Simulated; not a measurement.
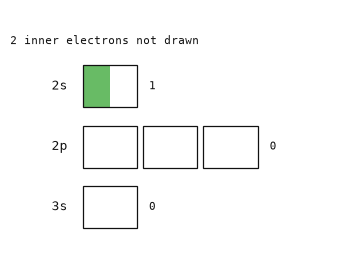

Figure 1. The outer shells as the input fills them: a box for each of the 2l + 1 orbitals, shaded by the share of the shell that is filled, with the electron count at the right.

# Run report: Be⁺, atomic calculation

System: Be⁺ (Z = 4, 3 electrons) in the configuration [He] 2s1. The nucleus has an rms radius of 2.2595 fm.
Method: Dirac Kohn-Sham, PBE, spin-unpolarised, spherical densities, finite nucleus (the in-house radial solver).

Summary:

- outcome: converged
- total energy: −14.281895 hartree
- kinetic energy: 14.232580 hartree
- electron–nucleus energy: −31.830723 hartree
- Hartree energy: 5.812208 hartree
- exchange–correlation energy: −2.495961 hartree
- radius at density 0.001 e/bohr³: 3.46 bohr
- SCF iterations: 13
- hardware: 1 CPU thread, shared host

Remarks:

The nucleus was changed on purpose (rms radius × 0.897), so it needn't be that of the element.

The input:
```
Z 4
configuration [He] 2s1 2p0 3s0
relativity Dirac
functional pbe,pbe
spin unpolarised
j_filling energy
nucleus finite rms 2.2595 fm
c 137.035999084
```

Energies in input and log are in hartree, lengths in bohr (the nuclear radius in fm).

Output:
```
1s1/2   1   2.0000          -4.32860915
2s1/2   1   1.0000          -0.50348100
2p1/2   1   0.0000          -0.35930268
2p3/2   1   0.0000          -0.35924495
3s1/2   1   0.0000          -0.13488862
Etot -14.281895465724068
Ekin 14.232579803054648
Encl -31.830722836983547
Eh 5.812208267444179
Exc -2.4959606992393475
err 9.845594345517963e-10
it 13
```

Orbitals:

| orbital | occupation | energy (eV) | ⟨r⟩ (bohr) | outer maximum (bohr) |
| --- | --- | --- | --- | --- |
| 1s | 2 | −117.787 | 0.4198 | 0.266 |
| 2s | 1 | −13.700 | 2.289 | 1.89 |
| 2p1/2 | 0 | −9.777 | 2.394 | 1.89 |
| 2p3/2 | 0 | −9.776 | 2.394 | 1.89 |

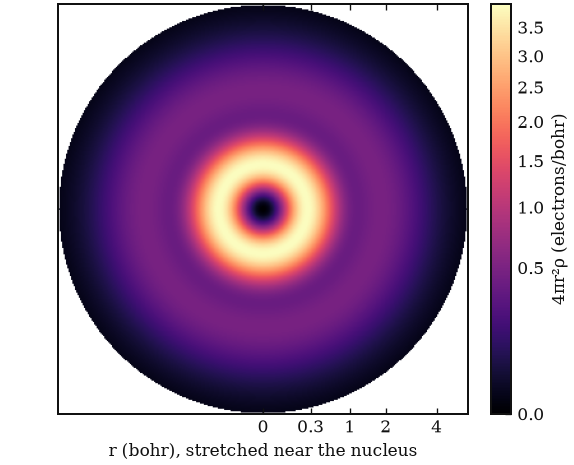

Figure 2. The radial density 4πr²ρ as a disc about the nucleus, with the radius drawn as r to the power 0.5. There are 2 maxima, at r = 0.263 and 1.87 bohr, parted by a minimum at 1.20 bohr, inside which lie 2.1 electrons.

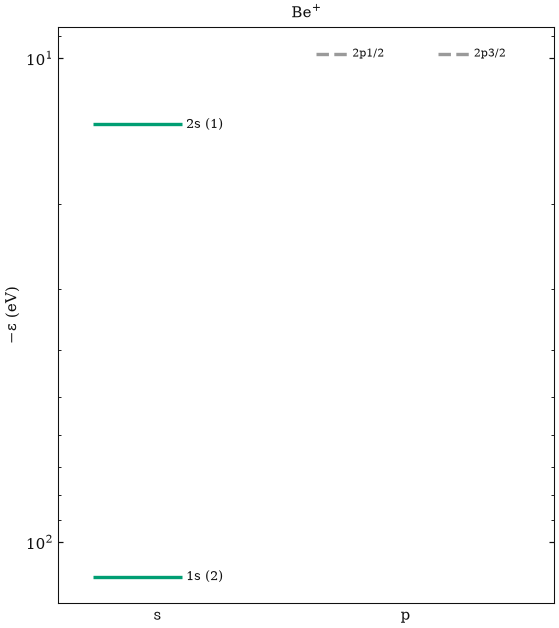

Figure 3. The occupied levels and a few empty ones, on a logarithmic scale of binding energy, are drawn by angular momentum (occupations in brackets, the lower j at the left of each column, empty levels dashed). The highest occupied level is 2s at −13.7 eV. From the top down the occupied levels run 2s (−13.7 eV), 1s (−117.8 eV). The lowest empty level drawn is 2p1/2 at −9.78 eV. Spin-orbit splittings: 2p 0.00157 eV.

Time and hardware: the run behind this needed 0.03 s (wall time) on one thread (processor not recorded).
